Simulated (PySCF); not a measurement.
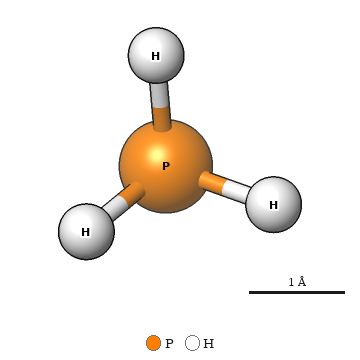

Fig. 1: The input geometry (ball-and-stick view, seen on its broad side).

## Geometry relaxation of PH3

PH3 (phosphine (ph3)), SMILES P, computed with PBE0-D3(BJ)/def2-SVP geometry optimisation, gas phase (PySCF 2.14.0).

### Input file
```
{"job": {"xc": "PBE0", "basis": "def2-SVP", "d3": "d3bj", "grid": 1, "kind": "geom"}, "charge": 0, "multiplicity": 1}
P     -0.004652     0.004087     0.564556
H     -0.453511     1.059844    -0.213888
H      1.155172    -0.126982    -0.184064
H     -0.676540    -0.927403    -0.212312
```

The first line tells a small driver script what to run in PySCF; the rest is the geometry in Å.

Launch command:
```bash
OMP_NUM_THREADS=1 python <driver script> task.json out
```

### The program's output
```
step   0  E = -342.89500935  max force = 0.027888
step   1  E = -342.89718756  max force = 0.006559
step   2  E = -342.89729679  max force = 0.000863
step   3  E = -342.89729832  max force = 0.000024
optimisation converged
```

### Trajectory as extended XYZ (Å, eV, eV/Å), 4 frames, from step=0 to step=3
```
4
Properties=species:S:1:pos:R:3:forces:R:3 step=0 energy=-9330.64846
P    -0.0046    0.0041    0.5646   -0.0190  -0.0015   1.4340
H    -0.4535    1.0598   -0.2139   -0.3431   0.7997  -0.4890
H     1.1552   -0.1270   -0.1841    0.8720  -0.0977  -0.4610
H    -0.6765   -0.9274   -0.2123   -0.5099  -0.7005  -0.4840
4
Properties=species:S:1:pos:R:3:forces:R:3 step=1 energy=-9330.70774
P    -0.0047    0.0040    0.5795    0.0062  -0.0016  -0.3373
H    -0.4730    1.1043   -0.2207    0.0639  -0.1503   0.1136
H     1.2037   -0.1324   -0.1895   -0.1656   0.0187   0.1099
H    -0.7055   -0.9664   -0.2188    0.0955   0.1332   0.1138
4
Properties=species:S:1:pos:R:3:forces:R:3 step=2 energy=-9330.71071
P    -0.0046    0.0040    0.5747    0.0008   0.0000  -0.0444
H    -0.4704    1.0985   -0.2189    0.0061  -0.0143   0.0150
H     1.1973   -0.1319   -0.1879   -0.0156   0.0016   0.0144
H    -0.7020   -0.9611   -0.2170    0.0088   0.0126   0.0149
4
Properties=species:S:1:pos:R:3:forces:R:3 step=3 energy=-9330.71075
P    -0.0045    0.0040    0.5736    0.0002   0.0000  -0.0013
H    -0.4701    1.0983   -0.2185   -0.0004   0.0011   0.0004
H     1.1970   -0.1321   -0.1876    0.0010  -0.0003   0.0004
H    -0.7020   -0.9607   -0.2165   -0.0008  -0.0008   0.0005
```

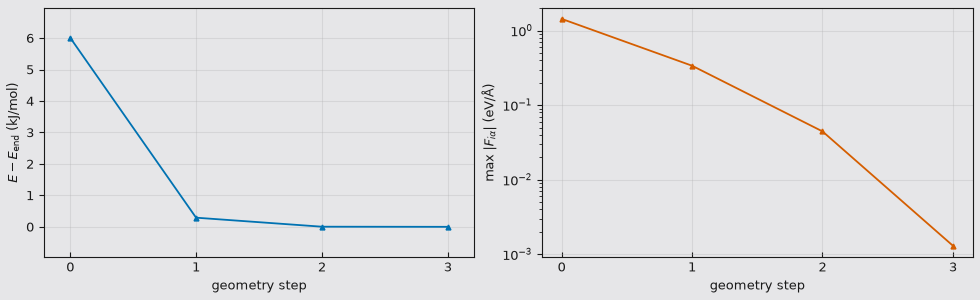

Fig. 2: Progress of the relaxation, step by step (steps are counted from 0).

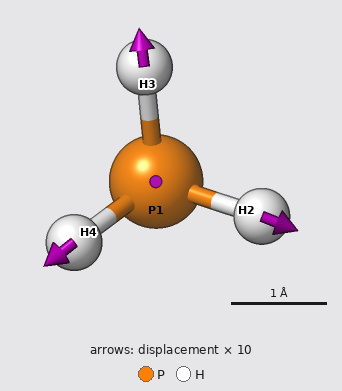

Fig. 3: The starting structure with the displacements as pink arrows, magnified 10 times (ball-and-stick view, seen at a tilt). The two geometries are laid on each other by the best rigid fit. The largest moves after the best rigid fit, 0.042 Å, are those of H2, H3 and H4. Largest moves by element: H 0.042 Å, P 0.010 Å. Distances before and after: P1–H2 1.386 → 1.429 Å. Over 3 geometry steps the energy falls by 6.01 kJ/mol. The largest force component goes from 1.4 to 0.0013 eV/Å. (Atoms are counted from 1 in the order of the input.)

### Key numbers

| quantity | value |
| --- | --- |
| outcome | converged |
| total energy | −342.897298 hartree |
| dipole moment | 0.91 D |
| point group | C3v |
| hardware | 1 CPU thread, shared host |
| wall time | 1.1 s |
| peak memory | 0.24 GiB |

Hardware used: one thread of Arm Neoverse V1. The machine was shared with other jobs.
